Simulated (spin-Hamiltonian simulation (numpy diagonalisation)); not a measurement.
# Muon spin polarisation beside ³¹P nuclei

Without an applied field, a muon's spin precesses in the fields of nearby nuclear moments. The curve is computed for a muon at rest with two ³¹P nuclei 1.65 Å away that it sees at an angle of 155°, averaged over a powder.

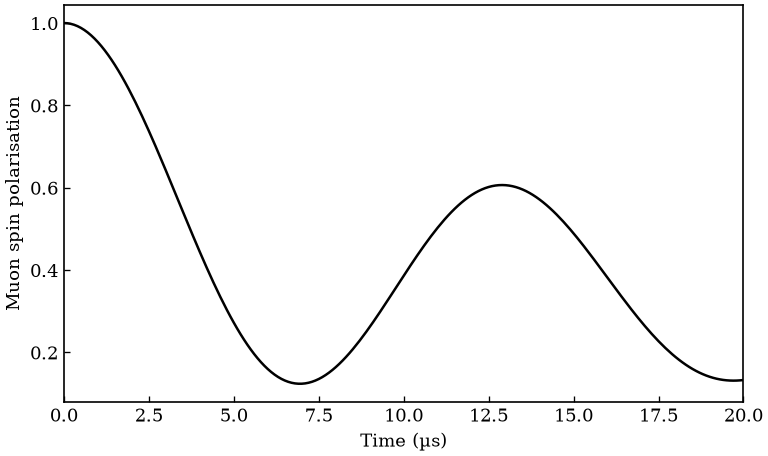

The polarisation first falls to 0.12 at 6.9 µs. Several frequencies overlap in the signal; the strongest parts are near 0.08 and 0.06 MHz. They scale with the dipolar frequency (μ₀/4π) h γ_μ γ_n / r³, 0.034 MHz for the ³¹P nuclei, and so with 1/r³: with all distances 1 % longer the oscillation would be about 3 % slower. The whole curve is multiplied by a slow Gaussian damping (0.039 µs⁻¹) that stands for all other nuclei, so it tends to zero at long times.
